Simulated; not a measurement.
Run report: SnPH$_{4}$Cl$_{3}$, geometry relaxation

SnPH$_{4}$Cl$_{3}$, computed with RKS PBE0-D4/def2-SVP.

The input holds or restrains some coordinates. It belongs to a series of runs on one base structure; here: pulled along the bonds that form and break, towards end A. Figures and captions count atoms from 1; the log counts them from 0 in places.

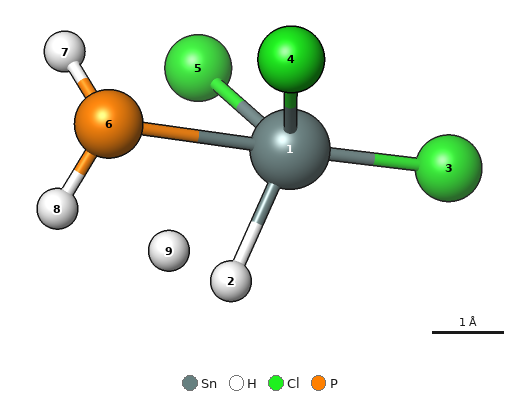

Fig. 1: The input geometry (ball-and-stick view, seen at a tilt; atoms are numbered from 1 in the order of the input). Sticks mark near contacts. Bond lengths as drawn: Cl–Sn 2.41 Å, H–P 1.42 Å, H–Sn 2.09 Å and P–Sn 2.76 Å.

**Input file**
```yaml
crystal:
  periodic: [false, false, false]
  atoms:
    - { symbol: Sn, position_ang: [0.0, 0.0, 0.0] }
    - { symbol: H, position_ang: [0.0, 0.0, 2.09] }
    - { symbol: Cl, position_ang: [2.2726, 0.0, -0.8025] }
    - { symbol: Cl, position_ang: [-1.1351, 1.9666, -0.8025] }
    - { symbol: Cl, position_ang: [-1.1351, -1.9666, -0.8025] }
    - { symbol: P, position_ang: [-2.6192, 0.0, 0.8703] }
    - { symbol: H, position_ang: [-3.3856, -0.8853, 0.067] }
    - { symbol: H, position_ang: [-2.669, -0.4268, 2.2237] }
    - { symbol: H, position_ang: [-1.0285, 0.0, 2.1074] }
basis:
  gaussian: { orbitals: def2-SVP }
hamiltonian:
  xc: pbe0
  dispersion: d4
relax:
  f_tol: 0.15
  max_steps: 25
  restrain:
    - { distance: [0, 5], at: 3.66, k: 30.0 }
    - { distance: [8, 1], at: 1.86, k: 30.0 }
    - { distance: [0, 1], at: 1.74, k: 30.0 }
    - { distance: [8, 5], at: 1.42, k: 30.0 }
```

Launched with:
```bash
dft run input.yaml --threads 4 --pin off --max-ram 5120MiB --backend cpu --events-out ev --progress --plain --runs-dir out
```

**The program's output**
```
The last accepted step is kept in [file] (removed where the run ends without a failure and the disk answers)
Engine: dft, x86_64-unknown-linux-gnu
Functional definition: PBE0
  parameter a = 0.25
  parameter kappa = 0.804
  parameter beta = 0.06672455060314922
  exchange = (1 - a)*pbe_x(kappa = kappa, mu = beta*pi^2/3) + a*exact_x
  correlation = pbe_c(beta = beta)
1277 factors; integrals over basis functions are off by at most 5.5e-4 eV
mean field evaluation 1: about -52717.7176 eV, gradient 2.8e1 eV
mean field evaluation 2: about -52697.9389 eV, gradient 7.3e1 eV
mean field evaluation 4: about -52715.2627 eV, gradient 3.2e1 eV
mean field evaluation 8: about -52720.8007 eV, gradient 3.0e0 eV
mean field evaluation 16: about -52720.8392 eV, gradient 4.5e-3 eV
mean field evaluation 32: about -52720.7519 eV, gradient 2.8e-5 eV
mean field -52720.83920101 eV, -1937.4551051689 hartree, gradient 3.8e-5 eV, S^2 0.000000; 1 other end points of the search recorded, 0 dependent functions left out
the calculation of the forces begins
reference -52720.83922990 eV, -1937.4551062306 hartree; 46, 46 occupied and 72, 72 virtual orbitals, 1277 factors
relax step   1: F+E_penalty+E_count = -52721.16827873 eV  Δ(F+E_penalty+E_count) = +0.000e0 eV  max|allowed force component| = 4.444e0 eV/Å  E_restraint = 29.66723159 eV  max|allowed force component, restraints' pulls added| = 3.459e1 eV/Å  Δτ_max = 0.0000 Å  (80 SCF iters, accepted)
  distance Sn 0 - P 5 = 2.7600 Å
  distance H 8 - H 1 = 1.0286 Å
  distance Sn 0 - H 1 = 2.0900 Å
  distance H 8 - P 5 = 2.0151 Å
these checks for a lower state are left out or cut short: starts, cluster_reference, orbital_swaps, neighbouring_geometries, increment
1277 factors; integrals over basis functions are off by at most 6.9e-4 eV
mean field -52720.99996582 eV, -1937.4610131667 hartree, gradient 1.9e-5 eV, S^2 0.000000; 1 other end points of the search recorded, 0 dependent functions left out
[... from here on the field's lines of each further geometry are left out, up to the last ...]
relax step   2: F+E_penalty+E_count = -52721.30992989 eV  Δ(F+E_penalty+E_count) = -1.417e-1 eV  max|allowed force component| = 2.541e0 eV/Å  E_restraint = 14.67723502 eV  max|allowed force component, restraints' pulls added| = 2.662e1 eV/Å  Δτ_max = 0.1949 Å  (51 SCF iters, accepted)
relax step   3: F+E_penalty+E_count = -52722.01743263 eV  Δ(F+E_penalty+E_count) = -7.075e-1 eV  max|allowed force component| = 3.760e0 eV/Å  E_restraint = 5.28402365 eV  max|allowed force component, restraints' pulls added| = 1.441e1 eV/Å  Δτ_max = 0.1948 Å  (36 SCF iters, accepted)
relax step   4: F+E_penalty+E_count = -52723.40703916 eV  Δ(F+E_penalty+E_count) = -1.390e0 eV  max|allowed force component| = 4.098e0 eV/Å  E_restraint = 0.97190807 eV  max|allowed force component, restraints' pulls added| = 4.528e0 eV/Å  Δτ_max = 0.1919 Å  (30 SCF iters, accepted)
relax step   5: F+E_penalty+E_count = -52724.93508151 eV  Δ(F+E_penalty+E_count) = -1.528e0 eV  max|allowed force component| = 2.224e0 eV/Å  E_restraint = 0.14623941 eV  max|allowed force component, restraints' pulls added| = 2.213e0 eV/Å  Δτ_max = 0.1946 Å  (26 SCF iters, accepted)
relax step   6: F+E_penalty+E_count = -52725.62312735 eV  Δ(F+E_penalty+E_count) = -6.880e-1 eV  max|allowed force component| = 1.013e0 eV/Å  E_restraint = 0.03750132 eV  max|allowed force component, restraints' pulls added| = 1.405e0 eV/Å  Δτ_max = 0.1947 Å  (27 SCF iters, accepted)
relax step   7: F+E_penalty+E_count = -52725.82982747 eV  Δ(F+E_penalty+E_count) = -2.067e-1 eV  max|allowed force component| = 4.531e-1 eV/Å  E_restraint = 0.00772329 eV  max|allowed force component, restraints' pulls added| = 4.444e-1 eV/Å  Δτ_max = 0.1997 Å  (27 SCF iters, accepted)
relax step   8: F+E_penalty+E_count = -52725.86196727 eV  Δ(F+E_penalty+E_count) = -3.214e-2 eV  max|allowed force component| = 4.188e-1 eV/Å  E_restraint = 0.00716359 eV  max|allowed force component, restraints' pulls added| = 1.839e-1 eV/Å  Δτ_max = 0.1770 Å  (25 SCF iters, accepted)
the calculation of the forces begins
reference -52725.58184687 eV, -1937.6293941896 hartree; 46, 46 occupied and 72, 72 virtual orbitals, 1278 factors
relax step   9: F+E_penalty+E_count = -52725.87014816 eV  Δ(F+E_penalty+E_count) = -8.181e-3 eV  max|allowed force component| = 4.537e-1 eV/Å  E_restraint = 0.00568692 eV  max|allowed force component, restraints' pulls added| = 8.576e-2 eV/Å  Δτ_max = 0.1214 Å  (27 SCF iters, accepted)
  distance Sn 0 - P 5 = 3.6689 Å
  distance H 8 - H 1 = 1.8673 Å
  distance Sn 0 - H 1 = 1.7247 Å
  distance H 8 - P 5 = 1.4236 Å
1278 factors; integrals over basis functions are off by at most 7.1e-4 eV
mean field evaluation 96: about -52725.5776 eV, gradient 7.5e-2 eV
```

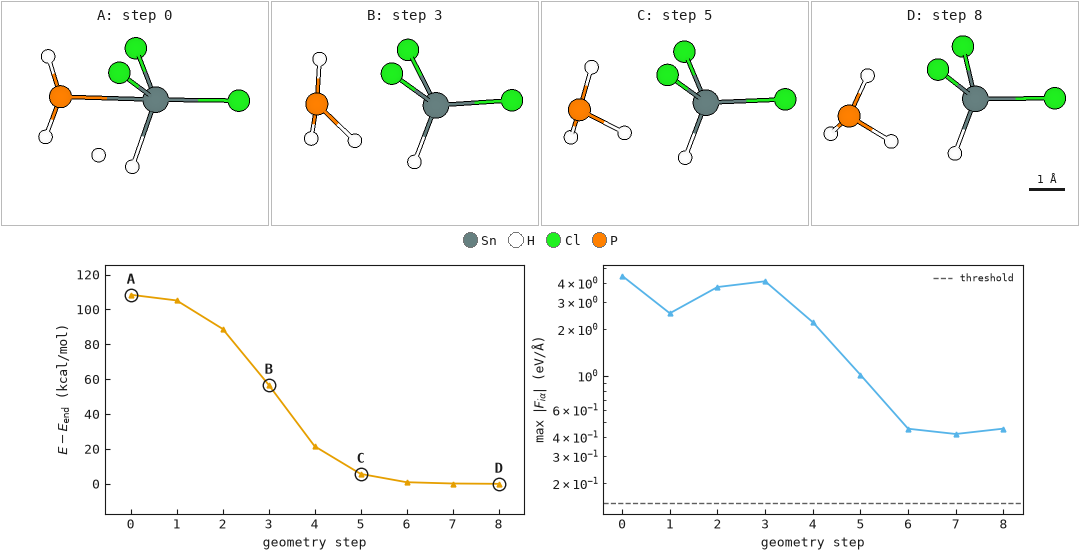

Fig. 2: Frames of the restrained relaxation (ball-and-stick view, seen at a tilt) above the curves, on which the letters mark them (the first geometry is step 0 here and step 1 in the log).

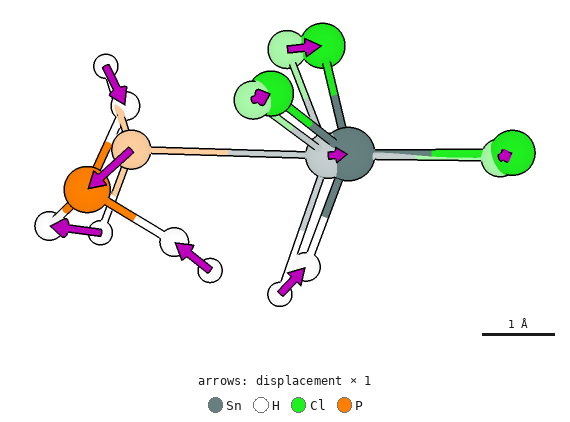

Fig. 3: Start (faint) and end (solid) with the displacements as pink arrows, at true length (ball-and-stick view, seen at a tilt). The two geometries are laid on each other by the best rigid fit. The largest move after the best rigid fit is that of P6, 0.84 Å. Largest moves by element: P 0.84 Å, H 0.82 Å, Cl 0.50 Å, Sn 0.28 Å. Among the contacts that change: Sn1–P6 2.760 → 3.669 Å, P6–H9 2.015 → 1.424 Å, Sn1–H2 2.090 → 1.725 Å, Sn1–Cl3 2.410 → 2.330 Å. New bonds form: P6–H9 (2.02 → 1.42 Å). Bonds break: Sn1–P6 (2.76 → 3.67 Å). Among the angles that change: H7–P6–H8 109.4° → 92.5°, H2–Sn1–Cl3 109.4° → 112.7°, Cl3–Sn1–Cl4 109.5° → 107.3°. Over 8 geometry steps the energy falls by 108.4 kcal/mol. The largest force component goes from 4.4 to 0.45 eV/Å. (Atoms are counted from 1 in the order of the input.)

```
mean field -52725.58181788 eV, -1937.6293931241 hartree, gradient 1.5e-5 eV, S^2 0.000000; 1 other end points of the search recorded, 0 dependent functions left out
the calculation of the forces begins
reference -52725.58184687 eV, -1937.6293941896 hartree; 46, 46 occupied and 72, 72 virtual orbitals, 1278 factors
Total energy: -52725.87017715 eV, -1937.6399901320 hartree
Atom 0 at     0.256120    -0.068519    -0.089297 Å, force     0.258123    -0.077883     0.254831 eV/Å
Atom 1 at     0.199040    -0.106878     1.634031 Å, force     0.299482    -0.005943    -0.453691 eV/Å
Atom 2 at     2.428240     0.104466    -0.915038 Å, force    -0.016596     0.009372     0.011170 eV/Å
Atom 3 at    -0.952140     1.731829    -0.934615 Å, force     0.003298     0.003279     0.008455 eV/Å
Atom 4 at    -0.653102    -2.010366    -1.002658 Å, force     0.000827    -0.000792    -0.007342 eV/Å
Atom 5 at    -3.014892     0.282122     1.534978 Å, force    -0.424470     0.044387     0.056706 eV/Å
Atom 6 at    -2.924442    -0.615018     0.427124 Å, force     0.013644     0.017738     0.002500 eV/Å
Atom 7 at    -3.400479    -0.762701     2.430834 Å, force    -0.003883    -0.007318     0.018605 eV/Å
Atom 8 at    -1.638244     0.132964     1.865540 Å, force    -0.130426     0.017159     0.108765 eV/Å
Dipole moment:     0.028681    -0.147510     0.454756 e Å
```

**Trajectory as extended XYZ (Å, eV, eV/Å), 9 frames, from step=1 to step=9**
```
9
Properties=species:S:1:pos:R:3:forces:R:3 step=1 energy=-52721.16828
Sn    0.0000    0.0000    0.0000   -1.8146  -0.0183  -1.5835
H     0.0000    0.0000    2.0900   -3.1399   0.1805   1.8629
Cl    2.2726    0.0000   -0.8025   -0.6061   0.0291   0.4681
Cl   -1.1351    1.9666   -0.8025    1.0580   0.7415  -0.8155
Cl   -1.1351   -1.9666   -0.8025    0.7311  -1.0754  -0.9689
P    -2.6192    0.0000    0.8703    0.0401   1.4341  -0.6354
H    -3.3856   -0.8853    0.0670   -0.4083  -0.3240   0.6551
H    -2.6690   -0.4268    2.2237   -0.3047  -1.4346   0.1858
H    -1.0285    0.0000    2.1074    4.4445   0.4672   0.8316
9
Properties=species:S:1:pos:R:3:forces:R:3 step=2 energy=-52721.30993
Sn    0.1402   -0.0003    0.0057   -1.5051   0.5328   1.2048
H     0.1067    0.0017    2.0263   -0.0785  -0.0338  -1.8553
Cl    2.2768    0.0003   -0.8013    1.1230  -0.0594  -0.7001
Cl   -1.1220    1.9693   -0.8082    1.2852  -0.8214  -0.0330
Cl   -1.1250   -1.9721   -0.8096    1.1981   0.8584   0.3523
P    -2.7017    0.0167    0.9692   -0.8132   2.5412   0.4416
H    -3.3876   -0.8855    0.0775    0.8209  -0.8635   0.7705
H    -2.6737   -0.4466    2.2445   -1.7362  -1.1208   1.8724
H    -1.2137    0.0044    2.0467   -0.2942  -1.0334  -2.0533
9
Properties=species:S:1:pos:R:3:forces:R:3 step=3 energy=-52722.01743
Sn    0.2570    0.0070    0.0399   -3.7597   0.2474   1.4806
H     0.2125   -0.0011    1.9342    0.4751  -0.0111  -1.8669
Cl    2.2971   -0.0009   -0.8157    2.1068  -0.0388  -1.0885
Cl   -1.1094    1.9514   -0.8031    1.4911  -1.2325   0.2651
Cl   -1.1112   -1.9507   -0.7965    1.5552   1.1249   0.3752
P    -2.7844    0.0471    1.0619   -0.5394   3.1757  -0.8174
H    -3.3694   -0.8959    0.0870    1.3340  -0.4852   1.1686
H    -2.7005   -0.4540    2.2730   -2.0374  -2.1467   3.1665
H    -1.3917   -0.0151    1.9702   -0.6257  -0.6336  -2.6833
9
Properties=species:S:1:pos:R:3:forces:R:3 step=4 energy=-52723.40704
Sn    0.3328   -0.0002    0.0549   -4.0979   0.1212   0.6427
H     0.2851    0.0058    1.8349    0.4319  -0.0257  -1.0398
Cl    2.3530   -0.0018   -0.8463    1.9267  -0.0185  -0.9754
Cl   -1.0622    1.9112   -0.7904    1.3880  -1.2507   0.3845
Cl   -1.0592   -1.9195   -0.7904    1.5198   1.0876   0.3755
P    -2.9156    0.1203    1.1813   -0.3847   2.0473  -1.3963
H    -3.3218   -0.8977    0.1302    1.3183   0.4095   1.5544
H    -2.7745   -0.5181    2.3299   -1.8109  -2.3978   2.7702
H    -1.5376   -0.0122    1.8467   -0.2912   0.0270  -2.3158
9
Properties=species:S:1:pos:R:3:forces:R:3 step=5 energy=-52724.93508
Sn    0.3327   -0.0105    0.0206   -2.2237   0.1084   0.3437
H     0.2846    0.0008    1.7672    0.4059  -0.0309  -0.6676
Cl    2.4112   -0.0002   -0.8840    0.8495  -0.0068  -0.4495
Cl   -0.9847    1.8553   -0.7790    0.8571  -0.7214   0.1752
Cl   -0.9646   -1.8818   -0.7824    0.9364   0.5539   0.1358
P    -3.0201    0.1867    1.2986    0.3582   0.2277  -0.7948
H    -3.2487   -0.8649    0.2216    0.7749   0.9052   1.4345
H    -2.9191   -0.6315    2.3940   -1.2508  -1.3609   1.2011
H    -1.5912    0.0340    1.6942   -0.7076   0.3250  -1.3782
9
Properties=species:S:1:pos:R:3:forces:R:3 step=6 energy=-52725.62313
Sn    0.3051   -0.0147   -0.0160   -0.4823   0.0448   0.4294
H     0.2619   -0.0032    1.7121    0.3924  -0.0318  -0.4426
Cl    2.4336    0.0015   -0.9057    0.2498   0.0010  -0.1526
Cl   -0.9051    1.8315   -0.8004    0.2395  -0.0794  -0.0811
Cl   -0.8613   -1.8831   -0.8097    0.2945  -0.0159  -0.0983
P    -3.0564    0.2179    1.3942    0.3604  -0.6924  -0.3510
H    -3.1835   -0.8167    0.3179    0.3500   0.8597   1.0132
H    -3.0777   -0.7317    2.4460   -0.6338  -0.3206   0.2172
H    -1.6166    0.0864    1.6125   -0.7705   0.2346  -0.5341
9
Properties=species:S:1:pos:R:3:forces:R:3 step=7 energy=-52725.82983
Sn    0.2882   -0.0166   -0.0382    0.1556  -0.0907   0.2330
H     0.2525   -0.0548    1.6879    0.3468   0.0417  -0.4531
Cl    2.4458    0.0596   -0.9054    0.0278   0.0277  -0.0070
Cl   -0.8909    1.8036   -0.8950    0.0666  -0.0427   0.0154
Cl   -0.7110   -1.9403   -0.9001    0.0465   0.0074  -0.0248
P    -3.0295    0.2494    1.4906   -0.2136  -0.1687   0.0351
H    -3.1674   -0.7067    0.4292    0.0458   0.1524   0.0902
H    -3.2721   -0.7466    2.4894   -0.0489   0.0314   0.0093
H    -1.6152    0.0403    1.5925   -0.4267   0.0415   0.1018
9
Properties=species:S:1:pos:R:3:forces:R:3 step=8 energy=-52725.86197
Sn    0.2729   -0.0561   -0.0673    0.2260   0.0282   0.2489
H     0.2394   -0.0348    1.6551    0.3161  -0.0553  -0.4188
Cl    2.4326    0.0834   -0.9284   -0.0108  -0.0139   0.0000
Cl   -0.9233    1.7572   -0.9060    0.0046  -0.0097  -0.0187
Cl   -0.6986   -1.9878   -0.9348    0.0380  -0.0135  -0.0109
P    -3.0150    0.2635    1.5230   -0.3618   0.0051   0.0188
H    -3.0119   -0.6265    0.4025   -0.0173   0.0539   0.0622
H    -3.3701   -0.7740    2.4396   -0.0266  -0.0233  -0.0012
H    -1.6259    0.0630    1.7672   -0.1682   0.0285   0.1197
9
Properties=species:S:1:pos:R:3:forces:R:3 step=9 energy=-52725.87015
Sn    0.2561   -0.0685   -0.0893    0.2581  -0.0779   0.2548
H     0.1990   -0.1069    1.6340    0.2995  -0.0059  -0.4537
Cl    2.4282    0.1045   -0.9150   -0.0166   0.0094   0.0112
Cl   -0.9521    1.7318   -0.9346    0.0033   0.0033   0.0085
Cl   -0.6531   -2.0104   -1.0027    0.0008  -0.0008  -0.0073
P    -3.0149    0.2821    1.5350   -0.4245   0.0444   0.0567
H    -2.9244   -0.6150    0.4271    0.0136   0.0177   0.0025
H    -3.4005   -0.7627    2.4308   -0.0039  -0.0073   0.0186
H    -1.6382    0.1330    1.8655   -0.1304   0.0172   0.1088
```

**Results in brief**

| quantity | value |
| --- | --- |
| outcome | converged under the restraints of the input |
| total energy | −52725.8702 eV |
| mean-field energy | −52725.5818 eV |
| largest force (length of the vector) at the end, held atoms and coordinates included | 0.544 eV/Å |
| hardware | 4 threads of Intel Xeon @ 2.50GHz (Skylake/Cascade Lake), 16 GiB of memory available, shared host |
| wall time | 42 s (CPU time 2.3 min) |
| peak memory | 0.39 GiB |
